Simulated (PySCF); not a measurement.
```xyz
13

C     2.5804    0.5250   -0.7554
C     1.7090   -0.2883   -0.2667
C     0.8187   -1.1369    0.2353
C    -0.5485   -0.8667    0.4320
C    -1.1444    0.3634    0.1192
C    -2.4516    0.6386    0.2978
F    -3.3609   -0.2020    0.7897
F    -3.0217    1.8071    0.0079
H     2.7894    0.5775   -1.8148
H     3.1561    1.1960   -0.1335
H     1.1730   -2.1214    0.5172
H    -1.1685   -1.6466    0.8459
H    -0.5353    1.1546   -0.2922
```

Geometry: GFN2-xTB.

These are results of UKS B3LYP, pcH-1 on C F H, non-relativistic, mean-field spin-orbit, GIAO (PySCF), not measurements.

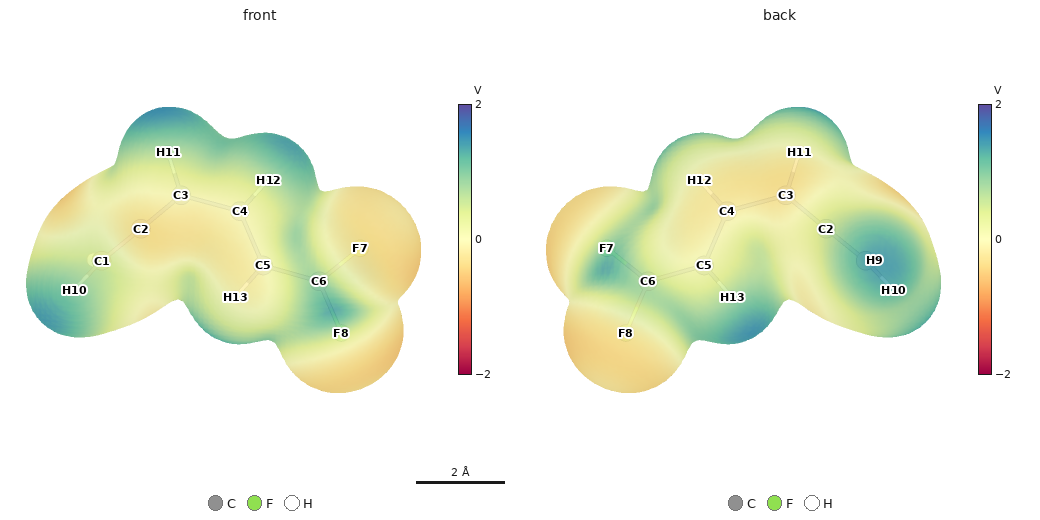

C6H5F2 (SMILES C=[C]/C=C\C=C(F)F) (doublet). The electrostatic potential painted on the density surface at 0.004 e/bohr³, seen from the front and from behind; the colour scale runs from red (negative) to blue (positive).

Where is the surface potential most negative and most positive?

The most negative region (about −0.5 V) lies over C1, F7 and F8, the most positive (about +1.5 V) over H9, H10, H11 and H13.

The PySCF run behind this (13 atoms in its input) took 41 s of wall time on one thread of Arm Neoverse V2, with a peak memory of 0.88 GiB. The host was shared, so the time is rough.
